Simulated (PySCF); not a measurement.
# Run report: B3H2O4 (charge −1), geometry relaxation

System: B3H2O4, charge −1, SMILES [O-]B1OBOBO1.
Method: PBE0-D3(BJ)/def2-SVP geometry optimisation, gas phase (PySCF 2.14.0).

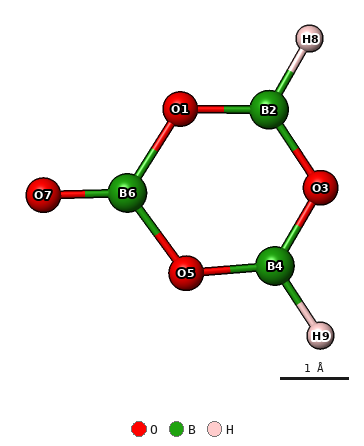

Fig. 1: The input geometry (ball-and-stick view, seen on its broad side; atoms are numbered from 1 in the order of the input).

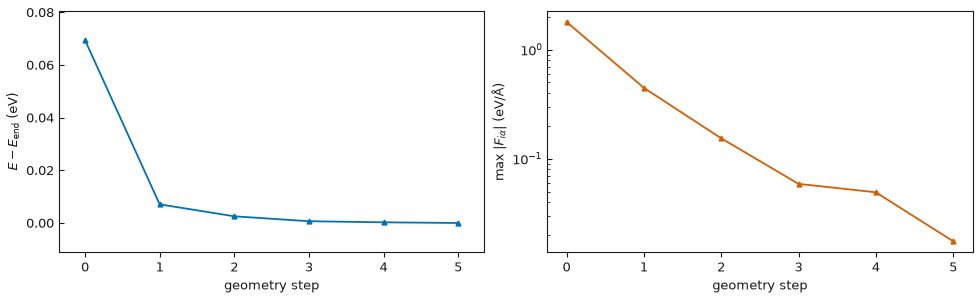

Fig. 2: Progress of the relaxation, step by step (steps are counted from 0).

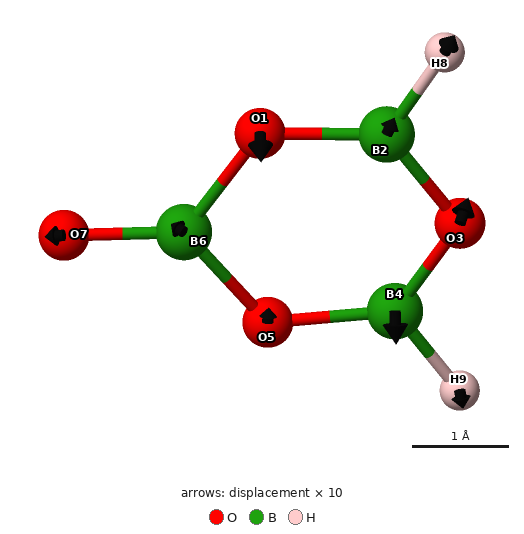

Fig. 3: The starting structure with the displacements as black arrows, magnified 10 times (ball-and-stick view, seen at a tilt). The two geometries are laid on each other by the best rigid fit. After 5 geometry steps the energy has fallen by 0.069 eV. Largest force component: 1.8 eV/Å at the start, 0.018 eV/Å at the end. The largest move after the best rigid fit is that of B4, 0.036 Å. Largest moves by element: B 0.036 Å, O 0.034 Å, H 0.025 Å. Among the contacts that change: O3–B4 1.343 → 1.387 Å, B4–H9 1.231 → 1.222 Å, O1–B2 1.322 → 1.330 Å, O1–B6 1.478 → 1.471 Å. Among the angles that change: B4–O5–B6 121.7° → 124.5°, O3–B4–O5 125.1° → 122.4°, O5–B4–H9 118.5° → 121.0°. (Atoms are counted from 1 in the order of the input.)

The input that produced these results follows, with the program's output.

**The input**
```
{"job": {"xc": "PBE0", "basis": "def2-SVP", "d3": "d3bj", "grid": 2, "kind": "geom", "shake": 0.01}, "charge": -1, "multiplicity": 1}
O      0.789224    -0.089616    -1.122392
B      0.969952     0.905480    -0.271080
O      0.236531     1.067763     0.892712
B     -0.693150     0.130554     1.140350
O     -0.996780    -0.880461     0.326342
B     -0.269850    -1.103847    -0.936363
O     -0.482301    -2.052107    -1.726499
H      1.839814     1.727503    -0.484279
H     -1.349193     0.271584     2.172658
```

The first line tells a small driver script what to run in PySCF; the rest is the geometry in Å.

Launched with:
```bash
OMP_NUM_THREADS=1 python <driver script> task.json out
```

**Output**
```
step   0  E = -376.33208433  max force = 0.034956
step   1  E = -376.33437551  max force = 0.008685
step   2  E = -376.33454261  max force = 0.002993
step   3  E = -376.33461127  max force = 0.001144
step   4  E = -376.33462669  max force = 0.000956
step   5  E = -376.33463570  max force = 0.000341
optimisation converged
```

**Trajectory as extended XYZ (Å, eV, eV/Å), 6 frames, from step=0 to step=5**
```
9
Properties=species:S:1:pos:R:3:forces:R:3 step=0 energy=-10240.51762
O     0.7892   -0.0896   -1.1224   -0.4610  -0.1756   0.1190
B     0.9699    0.9055   -0.2711    0.5154   0.3194  -0.1036
O     0.2365    1.0678    0.8927    1.0724   0.8244  -0.3759
B    -0.6932    0.1305    1.1403   -1.7975  -0.8520   0.7848
O    -0.9968   -0.8805    0.3263    0.4812   0.1816  -0.3153
B    -0.2698   -1.1038   -0.9364    0.1382  -0.0516   0.2967
O    -0.4823   -2.0521   -1.7265   -0.1626  -0.3593  -0.4082
H     1.8398    1.7275   -0.4843    0.0791   0.1698   0.0166
H    -1.3492    0.2716    2.1727    0.1349  -0.0566  -0.0142
9
Properties=species:S:1:pos:R:3:forces:R:3 step=1 energy=-10240.57997
O     0.6694    0.0125   -1.1818    0.1881   0.0599  -0.0201
B     0.9296    0.9892   -0.3151   -0.1305  -0.0806  -0.0066
O     0.2725    1.0889    0.9016   -0.1460  -0.0097   0.0994
B    -0.6719    0.1071    1.1945    0.4466   0.0164  -0.2370
O    -0.8886   -0.9165    0.3760   -0.1876  -0.0787   0.0238
B    -0.2516   -1.1029   -0.9362   -0.0658   0.0694  -0.0101
O    -0.4723   -2.0575   -1.7282    0.0140  -0.0103   0.0339
H     1.7598    1.8511   -0.5608   -0.0012  -0.0053  -0.0182
H    -1.2622    0.2116    2.2490   -0.1176   0.0389   0.1348
9
Properties=species:S:1:pos:R:3:forces:R:3 step=2 energy=-10240.58451
O     0.6830    0.0075   -1.1776    0.0008   0.0344   0.0336
B     0.9258    0.9889   -0.3125    0.0364   0.0056  -0.0417
O     0.2713    1.0921    0.9052   -0.0463  -0.1263  -0.0013
B    -0.6550    0.0970    1.1945   -0.0556   0.1539  -0.0028
O    -0.9000   -0.9168    0.3715   -0.0033   0.0132  -0.0284
B    -0.2590   -1.0956   -0.9403    0.0767  -0.0841   0.0355
O    -0.4700   -2.0566   -1.7269   -0.0331   0.0269  -0.0255
H     1.7528    1.8529   -0.5612   -0.0042   0.0142  -0.0136
H    -1.2642    0.2140    2.2464    0.0286  -0.0379   0.0443
9
Properties=species:S:1:pos:R:3:forces:R:3 step=3 energy=-10240.58638
O     0.6919    0.0030   -1.1737    0.0204  -0.0188   0.0380
B     0.9281    0.9880   -0.3120    0.0185   0.0164  -0.0186
O     0.2693    1.0900    0.9041   -0.0271  -0.0510  -0.0082
B    -0.6615    0.1007    1.1916   -0.0132   0.0588   0.0543
O    -0.9069   -0.9123    0.3672    0.0222   0.0041  -0.0142
B    -0.2517   -1.0995   -0.9369   -0.0550   0.0079  -0.0335
O    -0.4740   -2.0519   -1.7308    0.0191  -0.0075   0.0033
H     1.7493    1.8572   -0.5637   -0.0069   0.0069  -0.0009
H    -1.2597    0.2082    2.2533    0.0220  -0.0169  -0.0202
9
Properties=species:S:1:pos:R:3:forces:R:3 step=4 energy=-10240.58680
O     0.6991   -0.0011   -1.1693    0.0065  -0.0061  -0.0058
B     0.9302    0.9878   -0.3111   -0.0149  -0.0011   0.0015
O     0.2665    1.0888    0.9027   -0.0093   0.0252   0.0053
B    -0.6667    0.1035    1.1906    0.0492  -0.0222   0.0223
O    -0.9128   -0.9070    0.3624   -0.0278   0.0087  -0.0206
B    -0.2547   -1.0969   -0.9401    0.0114  -0.0189   0.0242
O    -0.4708   -2.0526   -1.7316   -0.0079   0.0120  -0.0078
H     1.7478    1.8603   -0.5635   -0.0049  -0.0017   0.0059
H    -1.2538    0.2007    2.2588   -0.0023   0.0041  -0.0249
9
Properties=species:S:1:pos:R:3:forces:R:3 step=5 energy=-10240.58705
O     0.7031   -0.0035   -1.1663    0.0104  -0.0057  -0.0038
B     0.9303    0.9877   -0.3097   -0.0088  -0.0024  -0.0039
O     0.2658    1.0891    0.9035    0.0088   0.0175   0.0060
B    -0.6647    0.1019    1.1912    0.0002  -0.0107  -0.0046
O    -0.9146   -0.9057    0.3604   -0.0017  -0.0065  -0.0062
B    -0.2534   -1.0978   -0.9399   -0.0088   0.0054   0.0107
O    -0.4728   -2.0501   -1.7346    0.0012   0.0041  -0.0006
H     1.7450    1.8625   -0.5629   -0.0010  -0.0006   0.0032
H    -1.2539    0.1993    2.2573   -0.0004  -0.0011  -0.0007
```

**Key numbers**

- outcome: converged
- total energy: −376.334636 hartree
- point group: C2v
- hardware: 1 CPU thread, shared host
- wall time: 33 s
- peak memory: 0.58 GiB

Hardware: one thread of Arm Neoverse V1. The machine was shared with other jobs.
